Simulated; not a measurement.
**Molecular dynamics, with input and output: SiH4O2F (part 1 of 3)**

- system: SiH4O2F, multiplicity 2
- method: UHF/6-31G*

It belongs to a series of runs on one base structure; here: dynamics from the highest image of the converged band. Figures and captions count atoms from 1; the log counts them from 0 in places.

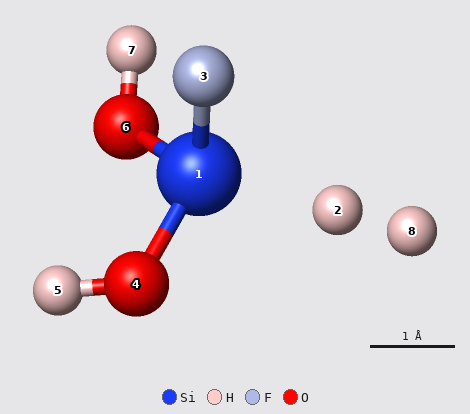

Figure 1. The starting structure (ball-and-stick view, seen at a tilt; atoms are numbered from 1 in the order of the input).

The input
```yaml
crystal:
  periodic: [false, false, false]
  atoms:
    - { symbol: Si, position_ang: [-0.208552, -0.025212, 0.155092] }
    - { symbol: H, position_ang: [0.049605, 0.134519, 1.884736] }
    - { symbol: F, position_ang: [1.211814, -0.270636, -0.520356] }
    - { symbol: O, position_ang: [-0.892662, 1.342324, -0.385347] }
    - { symbol: H, position_ang: [-1.459138, 1.293617, -1.144676] }
    - { symbol: O, position_ang: [-1.168854, -1.273203, -0.275457] }
    - { symbol: H, position_ang: [-0.793832, -2.138381, -0.365461] }
    - { symbol: H, position_ang: [0.183418, 0.240572, 2.814271] }
magnetization:
  spin_polarized: true
  initial_magnetization: 1
basis:
  gaussian: { orbitals: "6-31G*" }
hamiltonian:
  xc: hf
md:
  timestep: 0.5
  n_steps: 200
  ensemble: nve
  temperature: 100.0
  initial_velocities: maxwell_boltzmann
  seed: 5228
```

Launched with:
```bash
dft run input.yaml --threads 1 --pin off --max-ram 2048MiB --backend cpu --events-out ev --progress --plain --runs-dir out
```

Log
```
Engine: dft, aarch64-unknown-linux-gnu
Functional definition: HF
  exchange = exact_x
  correlation = 0
717 factors; integrals over basis functions are off by at most 4.4e-4 eV
mean field evaluation 1: about -14701.9832 eV, gradient 3.3e1 eV
mean field evaluation 2: about -14702.0337 eV, gradient 3.3e1 eV
mean field evaluation 4: about -14706.3285 eV, gradient 2.7e0 eV
mean field evaluation 8: about -14706.4384 eV, gradient 2.3e-1 eV
mean field -14706.43950671 eV, -540.4516834887 hartree, gradient 2.7e-5 eV, S^2 0.782275; 0 other end points of the search recorded, 0 dependent functions left out
the calculation of the forces begins
reference -14706.43950671 eV, -540.4516834887 hartree; 22, 21 occupied and 50, 51 virtual orbitals, 717 factors
md step     0: t =     0.00 fs  T =   100.0 K  F+E_penalty+E_count = -14706.43950671 eV  E_kin = 0.077556 eV  conserved = -14706.36195071 eV  (39 SCF iters)
these checks for a lower state are left out or cut short: starts, cluster_reference, orbital_swaps, neighbouring_geometries, increment
717 factors; integrals over basis functions are off by at most 4.4e-4 eV
mean field evaluation 16: about -14706.4373 eV, gradient 9.0e-4 eV
mean field -14706.43726497 eV, -540.4516011065 hartree, gradient 7.7e-6 eV, S^2 0.782462; 0 other end points of the search recorded, 0 dependent functions left out
the calculation of the forces begins
reference -14706.43726497 eV, -540.4516011065 hartree; 22, 21 occupied and 50, 51 virtual orbitals, 717 factors
md step     1: t =     0.50 fs  T =    97.2 K  F+E_penalty+E_count = -14706.43726497 eV  E_kin = 0.075394 eV  conserved = -14706.36187143 eV  (30 SCF iters)
[... from here on the SCF iterations and repeated set-up lines of each step are left out, up to the last step ...]
md step     2: t =     1.00 fs  T =    90.1 K  F+E_penalty+E_count = -14706.43154340 eV  E_kin = 0.069842 eV  conserved = -14706.36170105 eV  (30 SCF iters)
md step     3: t =     1.50 fs  T =    81.8 K  F+E_penalty+E_count = -14706.42496234 eV  E_kin = 0.063430 eV  conserved = -14706.36153229 eV  (29 SCF iters)
md step     4: t =     2.00 fs  T =    75.7 K  F+E_penalty+E_count = -14706.42015096 eV  E_kin = 0.058708 eV  conserved = -14706.36144287 eV  (29 SCF iters)
md step     5: t =     2.50 fs  T =    73.5 K  F+E_penalty+E_count = -14706.41851125 eV  E_kin = 0.057041 eV  conserved = -14706.36146976 eV  (29 SCF iters)
md step     6: t =     3.00 fs  T =    74.8 K  F+E_penalty+E_count = -14706.41962468 eV  E_kin = 0.058025 eV  conserved = -14706.36160000 eV  (30 SCF iters)
md step     7: t =     3.50 fs  T =    77.0 K  F+E_penalty+E_count = -14706.42146405 eV  E_kin = 0.059691 eV  conserved = -14706.36177306 eV  (31 SCF iters)
md step     8: t =     4.00 fs  T =    76.7 K  F+E_penalty+E_count = -14706.42136724 eV  E_kin = 0.059470 eV  conserved = -14706.36189697 eV  (30 SCF iters)
md step     9: t =     4.50 fs  T =    71.7 K  F+E_penalty+E_count = -14706.41748788 eV  E_kin = 0.055602 eV  conserved = -14706.36188546 eV  (30 SCF iters)
md step    10: t =     5.00 fs  T =    62.4 K  F+E_penalty+E_count = -14706.41009487 eV  E_kin = 0.048378 eV  conserved = -14706.36171736 eV  (30 SCF iters)
md step    11: t =     5.50 fs  T =    52.0 K  F+E_penalty+E_count = -14706.40183476 eV  E_kin = 0.040359 eV  conserved = -14706.36147588 eV  (30 SCF iters)
md step    12: t =     6.00 fs  T =    45.3 K  F+E_penalty+E_count = -14706.39641999 eV  E_kin = 0.035108 eV  conserved = -14706.36131226 eV  (30 SCF iters)
md step    13: t =     6.50 fs  T =    45.2 K  F+E_penalty+E_count = -14706.39635010 eV  E_kin = 0.035019 eV  conserved = -14706.36133075 eV  (29 SCF iters)
md step    14: t =     7.00 fs  T =    51.4 K  F+E_penalty+E_count = -14706.40136994 eV  E_kin = 0.039875 eV  conserved = -14706.36149471 eV  (30 SCF iters)
md step    15: t =     7.50 fs  T =    61.1 K  F+E_penalty+E_count = -14706.40901515 eV  E_kin = 0.047359 eV  conserved = -14706.36165630 eV  (30 SCF iters)
md step    16: t =     8.00 fs  T =    71.1 K  F+E_penalty+E_count = -14706.41682068 eV  E_kin = 0.055144 eV  conserved = -14706.36167700 eV  (30 SCF iters)
md step    17: t =     8.50 fs  T =    81.1 K  F+E_penalty+E_count = -14706.42444452 eV  E_kin = 0.062927 eV  conserved = -14706.36151703 eV  (30 SCF iters)
md step    18: t =     9.00 fs  T =    94.3 K  F+E_penalty+E_count = -14706.43434858 eV  E_kin = 0.073114 eV  conserved = -14706.36123476 eV  (30 SCF iters)
md step    19: t =     9.50 fs  T =   116.1 K  F+E_penalty+E_count = -14706.45097029 eV  E_kin = 0.090035 eV  conserved = -14706.36093577 eV  (30 SCF iters)
md step    20: t =    10.00 fs  T =   152.7 K  F+E_penalty+E_count = -14706.47912285 eV  E_kin = 0.118394 eV  conserved = -14706.36072863 eV  (30 SCF iters)
md step    21: t =    10.50 fs  T =   208.4 K  F+E_penalty+E_count = -14706.52233132 eV  E_kin = 0.161623 eV  conserved = -14706.36070835 eV  (29 SCF iters)
md step    22: t =    11.00 fs  T =   284.3 K  F+E_penalty+E_count = -14706.58142102 eV  E_kin = 0.220467 eV  conserved = -14706.36095412 eV  (36 SCF iters)
md step    23: t =    11.50 fs  T =   376.4 K  F+E_penalty+E_count = -14706.65342964 eV  E_kin = 0.291911 eV  conserved = -14706.36151869 eV  (35 SCF iters)
md step    24: t =    12.00 fs  T =   475.3 K  F+E_penalty+E_count = -14706.73099377 eV  E_kin = 0.368599 eV  conserved = -14706.36239441 eV  (35 SCF iters)
md step    25: t =    12.50 fs  T =   566.2 K  F+E_penalty+E_count = -14706.80262952 eV  E_kin = 0.439154 eV  conserved = -14706.36347520 eV  (38 SCF iters)
md step    26: t =    13.00 fs  T =   631.6 K  F+E_penalty+E_count = -14706.85440544 eV  E_kin = 0.489862 eV  conserved = -14706.36454295 eV  (35 SCF iters)
md step    27: t =    13.50 fs  T =   654.9 K  F+E_penalty+E_count = -14706.87322941 eV  E_kin = 0.507951 eV  conserved = -14706.36527803 eV  (35 SCF iters)
md step    28: t =    14.00 fs  T =   627.1 K  F+E_penalty+E_count = -14706.85162067 eV  E_kin = 0.486332 eV  conserved = -14706.36528882 eV  (34 SCF iters)
md step    29: t =    14.50 fs  T =   553.3 K  F+E_penalty+E_count = -14706.79338456 eV  E_kin = 0.429139 eV  conserved = -14706.36424606 eV  (34 SCF iters)
md step    30: t =    15.00 fs  T =   458.6 K  F+E_penalty+E_count = -14706.71793430 eV  E_kin = 0.355709 eV  conserved = -14706.36222491 eV  (34 SCF iters)
md step    31: t =    15.50 fs  T =   384.5 K  F+E_penalty+E_count = -14706.65823508 eV  E_kin = 0.298191 eV  conserved = -14706.36004418 eV  (28 SCF iters)
md step    32: t =    16.00 fs  T =   372.8 K  F+E_penalty+E_count = -14706.64810826 eV  E_kin = 0.289122 eV  conserved = -14706.35898603 eV  (29 SCF iters)
md step    33: t =    16.50 fs  T =   443.3 K  F+E_penalty+E_count = -14706.70355442 eV  E_kin = 0.343773 eV  conserved = -14706.35978109 eV  (28 SCF iters)
md step    34: t =    17.00 fs  T =   580.8 K  F+E_penalty+E_count = -14706.81234289 eV  E_kin = 0.450435 eV  conserved = -14706.36190821 eV  (27 SCF iters)
md step    35: t =    17.50 fs  T =   744.4 K  F+E_penalty+E_count = -14706.94142028 eV  E_kin = 0.577317 eV  conserved = -14706.36410343 eV  (29 SCF iters)
md step    36: t =    18.00 fs  T =   889.5 K  F+E_penalty+E_count = -14707.05527545 eV  E_kin = 0.689860 eV  conserved = -14706.36541576 eV  (33 SCF iters)
md step    37: t =    18.50 fs  T =   986.2 K  F+E_penalty+E_count = -14707.13054756 eV  E_kin = 0.764883 eV  conserved = -14706.36566471 eV  (33 SCF iters)
md step    38: t =    19.00 fs  T =  1024.5 K  F+E_penalty+E_count = -14707.15977202 eV  E_kin = 0.794596 eV  conserved = -14706.36517558 eV  (34 SCF iters)
md step    39: t =    19.50 fs  T =  1009.6 K  F+E_penalty+E_count = -14707.14736251 eV  E_kin = 0.783011 eV  conserved = -14706.36435192 eV  (35 SCF iters)
md step    40: t =    20.00 fs  T =   954.7 K  F+E_penalty+E_count = -14707.10387811 eV  E_kin = 0.740431 eV  conserved = -14706.36344733 eV  (35 SCF iters)
md step    41: t =    20.50 fs  T =   876.2 K  F+E_penalty+E_count = -14707.04209761 eV  E_kin = 0.679536 eV  conserved = -14706.36256183 eV  (29 SCF iters)
md step    42: t =    21.00 fs  T =   791.0 K  F+E_penalty+E_count = -14706.97520414 eV  E_kin = 0.613463 eV  conserved = -14706.36174094 eV  (30 SCF iters)
md step    43: t =    21.50 fs  T =   715.2 K  F+E_penalty+E_count = -14706.91575170 eV  E_kin = 0.554687 eV  conserved = -14706.36106515 eV  (30 SCF iters)
md step    44: t =    22.00 fs  T =   662.2 K  F+E_penalty+E_count = -14706.87419247 eV  E_kin = 0.513545 eV  conserved = -14706.36064779 eV  (31 SCF iters)
md step    45: t =    22.50 fs  T =   640.2 K  F+E_penalty+E_count = -14706.85703062 eV  E_kin = 0.496479 eV  conserved = -14706.36055193 eV  (31 SCF iters)
md step    46: t =    23.00 fs  T =   651.3 K  F+E_penalty+E_count = -14706.86581380 eV  E_kin = 0.505090 eV  conserved = -14706.36072407 eV  (29 SCF iters)
md step    47: t =    23.50 fs  T =   692.2 K  F+E_penalty+E_count = -14706.89789610 eV  E_kin = 0.536865 eV  conserved = -14706.36103157 eV  (31 SCF iters)
md step    48: t =    24.00 fs  T =   756.9 K  F+E_penalty+E_count = -14706.94841660 eV  E_kin = 0.587048 eV  conserved = -14706.36136888 eV  (30 SCF iters)
md step    49: t =    24.50 fs  T =   838.4 K  F+E_penalty+E_count = -14707.01194437 eV  E_kin = 0.650217 eV  conserved = -14706.36172755 eV  (32 SCF iters)
md step    50: t =    25.00 fs  T =   929.1 K  F+E_penalty+E_count = -14707.08273017 eV  E_kin = 0.720548 eV  conserved = -14706.36218201 eV  (42 SCF iters)
md step    51: t =    25.50 fs  T =  1019.8 K  F+E_penalty+E_count = -14707.15373163 eV  E_kin = 0.790910 eV  conserved = -14706.36282151 eV  (29 SCF iters)
md step    52: t =    26.00 fs  T =  1098.2 K  F+E_penalty+E_count = -14707.21542684 eV  E_kin = 0.851758 eV  conserved = -14706.36366896 eV  (28 SCF iters)
md step    53: t =    26.50 fs  T =  1148.9 K  F+E_penalty+E_count = -14707.25565706 eV  E_kin = 0.891046 eV  conserved = -14706.36461080 eV  (28 SCF iters)
md step    54: t =    27.00 fs  T =  1155.6 K  F+E_penalty+E_count = -14707.26159002 eV  E_kin = 0.896231 eV  conserved = -14706.36535855 eV  (29 SCF iters)
md step    55: t =    27.50 fs  T =  1107.5 K  F+E_penalty+E_count = -14707.22434791 eV  E_kin = 0.858906 eV  conserved = -14706.36544235 eV  (28 SCF iters)
md step    56: t =    28.00 fs  T =  1007.4 K  F+E_penalty+E_count = -14707.14574297 eV  E_kin = 0.781280 eV  conserved = -14706.36446344 eV  (28 SCF iters)
md step    57: t =    28.50 fs  T =   878.5 K  F+E_penalty+E_count = -14707.04378167 eV  E_kin = 0.681346 eV  conserved = -14706.36243524 eV  (28 SCF iters)
md step    58: t =    29.00 fs  T =   762.6 K  F+E_penalty+E_count = -14706.95156182 eV  E_kin = 0.591455 eV  conserved = -14706.36010691 eV  (27 SCF iters)
md step    59: t =    29.50 fs  T =   705.0 K  F+E_penalty+E_count = -14706.90546827 eV  E_kin = 0.546741 eV  conserved = -14706.35872744 eV  (27 SCF iters)
md step    60: t =    30.00 fs  T =   731.7 K  F+E_penalty+E_count = -14706.92665173 eV  E_kin = 0.567490 eV  conserved = -14706.35916148 eV  (27 SCF iters)
md step    61: t =    30.50 fs  T =   834.6 K  F+E_penalty+E_count = -14707.00846275 eV  E_kin = 0.647316 eV  conserved = -14706.36114664 eV  (26 SCF iters)
md step    62: t =    31.00 fs  T =   975.6 K  F+E_penalty+E_count = -14707.12016744 eV  E_kin = 0.756630 eV  conserved = -14706.36353701 eV  (26 SCF iters)
md step    63: t =    31.50 fs  T =  1106.9 K  F+E_penalty+E_count = -14707.22367571 eV  E_kin = 0.858455 eV  conserved = -14706.36522064 eV  (27 SCF iters)
md step    64: t =    32.00 fs  T =  1192.3 K  F+E_penalty+E_count = -14707.29043233 eV  E_kin = 0.924688 eV  conserved = -14706.36574416 eV  (33 SCF iters)
md step    65: t =    32.50 fs  T =  1217.0 K  F+E_penalty+E_count = -14707.30912239 eV  E_kin = 0.943844 eV  conserved = -14706.36527869 eV  (33 SCF iters)
md step    66: t =    33.00 fs  T =  1185.8 K  F+E_penalty+E_count = -14707.28396368 eV  E_kin = 0.919693 eV  conserved = -14706.36427082 eV  (27 SCF iters)
md step    67: t =    33.50 fs  T =  1115.6 K  F+E_penalty+E_count = -14707.22836977 eV  E_kin = 0.865224 eV  conserved = -14706.36314606 eV  (28 SCF iters)
md step    68: t =    34.00 fs  T =  1026.7 K  F+E_penalty+E_count = -14707.15844973 eV  E_kin = 0.796266 eV  conserved = -14706.36218359 eV  (27 SCF iters)
md step    69: t =    34.50 fs  T =   937.4 K  F+E_penalty+E_count = -14707.08848598 eV  E_kin = 0.726977 eV  conserved = -14706.36150937 eV  (28 SCF iters)
md step    70: t =    35.00 fs  T =   860.8 K  F+E_penalty+E_count = -14707.02872154 eV  E_kin = 0.667589 eV  conserved = -14706.36113275 eV  (28 SCF iters)
md step    71: t =    35.50 fs  T =   804.6 K  F+E_penalty+E_count = -14706.98500966 eV  E_kin = 0.624023 eV  conserved = -14706.36098642 eV  (29 SCF iters)
md step    72: t =    36.00 fs  T =   772.0 K  F+E_penalty+E_count = -14706.95973191 eV  E_kin = 0.598769 eV  conserved = -14706.36096300 eV  (30 SCF iters)
md step    73: t =    36.50 fs  T =   763.9 K  F+E_penalty+E_count = -14706.95339165 eV  E_kin = 0.592434 eV  conserved = -14706.36095788 eV  (31 SCF iters)
md step    74: t =    37.00 fs  T =   780.4 K  F+E_penalty+E_count = -14706.96617093 eV  E_kin = 0.605245 eV  conserved = -14706.36092551 eV  (30 SCF iters)
md step    75: t =    37.50 fs  T =   822.2 K  F+E_penalty+E_count = -14706.99856555 eV  E_kin = 0.637638 eV  conserved = -14706.36092715 eV  (30 SCF iters)
md step    76: t =    38.00 fs  T =   888.8 K  F+E_penalty+E_count = -14707.05041343 eV  E_kin = 0.689294 eV  conserved = -14706.36111931 eV  (29 SCF iters)
md step    77: t =    38.50 fs  T =   976.0 K  F+E_penalty+E_count = -14707.11857705 eV  E_kin = 0.756924 eV  conserved = -14706.36165265 eV  (29 SCF iters)
md step    78: t =    39.00 fs  T =  1073.1 K  F+E_penalty+E_count = -14707.19480342 eV  E_kin = 0.832253 eV  conserved = -14706.36255004 eV  (29 SCF iters)
md step    79: t =    39.50 fs  T =  1162.9 K  F+E_penalty+E_count = -14707.26555445 eV  E_kin = 0.901888 eV  conserved = -14706.36366672 eV  (28 SCF iters)
md step    80: t =    40.00 fs  T =  1224.5 K  F+E_penalty+E_count = -14707.31438445 eV  E_kin = 0.949646 eV  conserved = -14706.36473838 eV  (39 SCF iters)
md step    81: t =    40.50 fs  T =  1238.6 K  F+E_penalty+E_count = -14707.32610632 eV  E_kin = 0.960633 eV  conserved = -14706.36547369 eV  (28 SCF iters)
md step    82: t =    41.00 fs  T =  1194.1 K  F+E_penalty+E_count = -14707.29165477 eV  E_kin = 0.926130 eV  conserved = -14706.36552498 eV  (28 SCF iters)
md step    83: t =    41.50 fs  T =  1094.2 K  F+E_penalty+E_count = -14707.21322696 eV  E_kin = 0.848624 eV  conserved = -14706.36460284 eV  (27 SCF iters)
md step    84: t =    42.00 fs  T =   961.1 K  F+E_penalty+E_count = -14707.10811428 eV  E_kin = 0.745403 eV  conserved = -14706.36271164 eV  (27 SCF iters)
md step    85: t =    42.50 fs  T =   834.5 K  F+E_penalty+E_count = -14707.00767981 eV  E_kin = 0.647230 eV  conserved = -14706.36044978 eV  (27 SCF iters)
md step    86: t =    43.00 fs  T =   759.0 K  F+E_penalty+E_count = -14706.94760497 eV  E_kin = 0.588666 eV  conserved = -14706.35893891 eV  (27 SCF iters)
md step    87: t =    43.50 fs  T =   763.3 K  F+E_penalty+E_count = -14706.95111323 eV  E_kin = 0.592006 eV  conserved = -14706.35910752 eV  (27 SCF iters)
md step    88: t =    44.00 fs  T =   844.2 K  F+E_penalty+E_count = -14707.01561108 eV  E_kin = 0.654741 eV  conserved = -14706.36087029 eV  (28 SCF iters)
md step    89: t =    44.50 fs  T =   968.2 K  F+E_penalty+E_count = -14707.11404266 eV  E_kin = 0.750884 eV  conserved = -14706.36315849 eV  (26 SCF iters)
md step    90: t =    45.00 fs  T =  1090.3 K  F+E_penalty+E_count = -14707.21043565 eV  E_kin = 0.845627 eV  conserved = -14706.36480868 eV  (27 SCF iters)
```

Cost: a run of the calculation behind this (8 atoms in its input) took 3.3 min (wall time) on one thread of Arm Neoverse V2, with a peak memory of 0.14 GiB. The host was shared with other jobs. The program was a development build.
